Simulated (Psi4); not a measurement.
## CH5Si: single-point calculation (part 1 of 2)

System: CH5Si, multiplicity 2, SMILES [CH2][SiH3].
Method: CCSD(T)/def2-SVP, UHF (Psi4 1.11).

The geometry comes from this level: PBE0-D4/def2-TZVP.

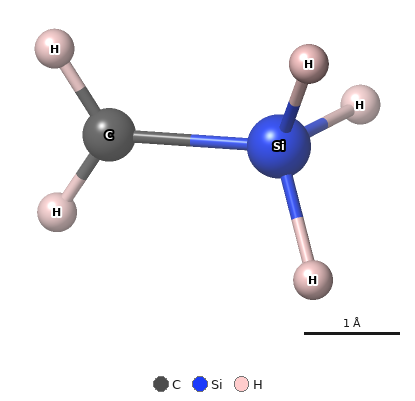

Fig. 1: The structure as given in the input (ball-and-stick view, seen at a tilt).

Input file (input.in)
```
memory 1600 MB

molecule m {
  0 2
  C     -0.172600    -1.103000     0.047400
  Si     0.132300     0.709800    -0.029000
  H     -1.139000    -1.522200     0.308500
  H      0.588300    -1.834800    -0.203800
  H     -0.191200     1.256600    -1.379100
  H     -0.719700     1.420100     0.961800
  H      1.563100     1.005600     0.248500
  symmetry c1
}

set {
  reference uhf
  puream true
  scf_type pk
  num_frozen_docc 6
  d_convergence 0.001
  e_convergence 0.001
  maxiter 150
}

energy('ccsd(t)/def2-SVP')
```

Command:
```bash
psi4 input.in input.out -n 1
```

What the program printed
```
Psi4 1.11 release

   => Loading Basis Set <=

    Name: DEF2-SVP
    Role: ORBITAL
    Keyword: BASIS

         ---------------------------------------------------------
                                   SCF
                              UHF Reference
                        1 Threads,   1525 MiB Core
         ---------------------------------------------------------

  ==> Geometry <==

    Molecular point group: c1
    Full point group: C1

    Geometry (in Angstrom), charge = 0, multiplicity = 2:

       Center              X                  Y                   Z               Mass
    ------------   -----------------  -----------------  -----------------  -----------------
         C           -0.211084974938    -1.257386439403     0.054222731948    12.000000000000
         SI           0.093815025062     0.555413560597    -0.022177268052    27.976926534650
         H           -1.177484974938    -1.676586439403     0.315322731948     1.007825032230
         H            0.549815025062    -1.989186439403    -0.196977268052     1.007825032230
         H           -0.229684974938     1.102213560597    -1.372277268052     1.007825032230
         H           -0.758184974938     1.265713560597     0.968622731948     1.007825032230
         H            1.524615025062     0.851213560597     0.255322731948     1.007825032230

  Running in c1 symmetry.

  Rotational constants: A =      2.23180  B =      0.40239  C =      0.38621 [cm^-1]
  Rotational constants: A =  66907.57710  B =  12063.20013  C =  11578.32774 [MHz]
  Nuclear repulsion =   56.021931243613906

  Charge       = 0
  Multiplicity = 2
  Electrons    = 25
  Nalpha       = 13
  Nbeta        = 12

  ==> Algorithm <==

  SCF Algorithm Type is PK.
  DIIS enabled.
  MOM disabled.
  Fractional occupation disabled.
  Guess Type is SAD.
  Energy threshold   = 1.00e-03
  Density threshold  = 1.00e-03
  Integral threshold = 1.00e-12

  ==> Primary Basis <==

  Basis Set: DEF2-SVP
    Blend: DEF2-SVP
    Number of shells: 29
    Number of basis functions: 57
    Number of Cartesian functions: 59
    Spherical Harmonics?: true
    Max angular momentum: 2

  ==> Integral Setup <==

  Using in-core PK algorithm.
   Calculation information:
      Number of atoms:                   7
      Number of AO shells:              29
      Number of primitives:             55
      Number of atomic orbitals:        59
      Number of basis functions:        57

      Integral cutoff                 1.00e-12
      Number of threads:                 1

  Performing in-core PK
  Using 2734062 doubles for integral storage.
  We computed 94188 shell quartets total.
  Whereas there are 94830 unique shell quartets.

  ==> DiskJK: Disk-Based J/K Matrices <==

    J tasked:                  Yes
    K tasked:                  Yes
    wK tasked:                  No
    Memory [MiB]:             1144
    Schwarz Cutoff:          1E-12

  Minimum eigenvalue in the overlap matrix is 8.3277463434E-03.
  Reciprocal condition number of the overlap matrix is 1.7753980084E-03.
    Using symmetric orthogonalization.

  ==> Pre-Iterations <==

  SCF Guess: Superposition of Atomic Densities via on-the-fly atomic UHF (no occupation information).

   -------------------------
    Irrep   Nso     Nmo
   -------------------------
     A         57      57
   -------------------------
    Total      57      57
   -------------------------

  ==> Iterations <==

                        Total Energy        Delta E     RMS |[F,P]|

   @UHF iter SAD:  -328.77445314672354   -3.28774e+02   0.00000e+00
   @UHF iter   1:  -329.47221201540566   -6.97759e-01   4.41473e-03 ADIIS/DIIS
   @UHF iter   2:  -329.53134450508963   -5.91325e-02   1.82522e-03 ADIIS/DIIS
   @UHF iter   3:  -329.54074030893895   -9.39580e-03   5.88041e-04 ADIIS/DIIS
   @UHF iter   4:  -329.54273180182344   -1.99149e-03   1.55525e-04 ADIIS/DIIS
   @UHF iter   5:  -329.54288230896270   -1.50507e-04   7.24113e-05 DIIS
  Energy and wave function converged.

  ==> Post-Iterations <==

   @Spin Contamination Metric:   1.002037986E-02
   @S^2 Expected:                7.500000000E-01
   @S^2 Observed:                7.600203799E-01
   @S   Expected:                5.000000000E-01
   @S   Observed:                5.000000000E-01

    Orbital Energies [Eh]
    ---------------------

    Alpha Occupied:

       1A    -68.751391     2A    -11.242123     3A     -6.123227
       4A     -4.233772     5A     -4.233454     6A     -4.233042
       7A     -0.943746     8A     -0.704245     9A     -0.591699
      10A     -0.501709    11A     -0.496689    12A     -0.474678
      13A     -0.386020

    Alpha Virtual:

      14A      0.162651    15A      0.193386    16A      0.208628
      17A      0.233488    18A      0.253999    19A      0.272014
      20A      0.365667    21A      0.467161    22A      0.471225
      23A      0.552513    24A      0.597553    25A      0.634311
      26A      0.661579    27A      0.681010    28A      0.729599
      29A      0.755768    30A      0.760737    31A      0.836453
      32A      0.907316    33A      0.923129    34A      0.976586
      35A      1.154796    36A      1.155800    37A      1.164884
      38A      1.439600    39A      1.640578    40A      1.653552
      41A      1.777213    42A      1.863257    43A      1.883692
      44A      1.921813    45A      1.943050    46A      1.987108
      47A      1.999221    48A      2.198953    49A      2.298293
      50A      2.307138    51A      2.365267    52A      2.435957
      53A      2.484746    54A      2.548195    55A      2.735869
      56A      3.158603    57A      3.246105

    Beta Occupied:

       1A    -68.752260     2A    -11.219452     3A     -6.124505
       4A     -4.235107     5A     -4.234563     6A     -4.234485
       7A     -0.860413     8A     -0.696953     9A     -0.577323
      10A     -0.477762    11A     -0.472931    12A     -0.471649

    Beta Virtual:

      13A      0.090848    14A      0.171417    15A      0.192825
      16A      0.231800    17A      0.247910    18A      0.260267
      19A      0.278046    20A      0.372591    21A      0.467854
      22A      0.474651    23A      0.551912    24A      0.603559
      25A      0.658398    26A      0.680617    27A      0.715447
      28A      0.728240    29A      0.770913    30A      0.853362
      31A      0.860584    32A      0.928549    33A      0.935831
      34A      0.980927    35A      1.159257    36A      1.167182
      37A      1.174450    38A      1.485977    39A      1.643548
      40A      1.680738    41A      1.778519    42A      1.879702
      43A      1.883412    44A      1.931904    45A      1.947319
      46A      1.991073    47A      2.002251    48A      2.251148
      49A      2.313256    50A      2.314468    51A      2.416348
      52A      2.456812    53A      2.490461    54A      2.580306
      55A      2.748650    56A      3.171582    57A      3.256317

    Final Occupation by Irrep:
              A
    DOCC [    12 ]
    SOCC [     1 ]
    NA   [    13 ]
    NB   [    12 ]

  @UHF Final Energy:  -329.54288230896270

   => Energetics <=

    Nuclear Repulsion Energy =             56.0219312436139063
    One-Electron Energy =                -565.8591281856954538
    Two-Electron Energy =                 180.2943146331188871
    Total Energy =                       -329.5428823089627031

  UHF NO Occupations:
  HONO-2 :   11  A 1.9992740
  HONO-1 :   12  A 1.9968424
  HONO-0 :   13  A 1.0000000
  LUNO+0 :   14  A 0.0031576
  LUNO+1 :   15  A 0.0007260
  LUNO+2 :   16  A 0.0006605
  LUNO+3 :   17  A 0.0004331

Computation Completed

Properties will be evaluated at   0.000000,   0.000000,   0.000000 [a0]

Properties computed using the SCF density matrix

 Multipole Moments:

 ------------------------------------------------------------------------------------
     Multipole            Electronic (a.u.)      Nuclear  (a.u.)        Total (a.u.)
 ------------------------------------------------------------------------------------

 L = 1.  Multiply by 2.5417464519 to convert [e a0] to [Debye]
 Dipole X            :          0.0358429           -0.0831940           -0.0473512
 Dipole Y            :          0.1251952           -0.4065953           -0.2814001
 Dipole Z            :          0.0385583           -0.0285948            0.0099635
 Magnitude           :                                                    0.2855301

 ------------------------------------------------------------------------------------

	total time  =          1 seconds =       0.02 minutes
 MINTS: Wrapper to libmints.

   Calculation information:
      Number of threads:                 1
      Number of atoms:                   7
      Number of AO shells:              29
      Number of SO shells:              29
      Number of primitives:             55
      Number of atomic orbitals:        59
      Number of basis functions:        57

      Number of irreps:                  1
      Integral cutoff                 1.00e-12
      Number of functions per irrep: [  57 ]

 OEINTS: Overlap, kinetic, potential, dipole, and quadrupole integrals
         stored in file 35.

      Computing two-electron integrals...done
      Computed 1337742 non-zero two-electron integrals.
        Stored in file 33.

	Wfn Parameters:
	--------------------
	Wavefunction         = CCSD_T
	Number of irreps     = 1
	Number of MOs        = 57
	Number of active MOs = 51
	AO-Basis             = NONE
	Semicanonical        = false
	Reference            = UHF
	Print Level          = 1
```

Time and hardware: the Psi4 run behind this (7 atoms in its input) needed 13 s on one thread of Intel Xeon Platinum 8488C (Sapphire Rapids). The host was shared with other jobs, which can slow a run.
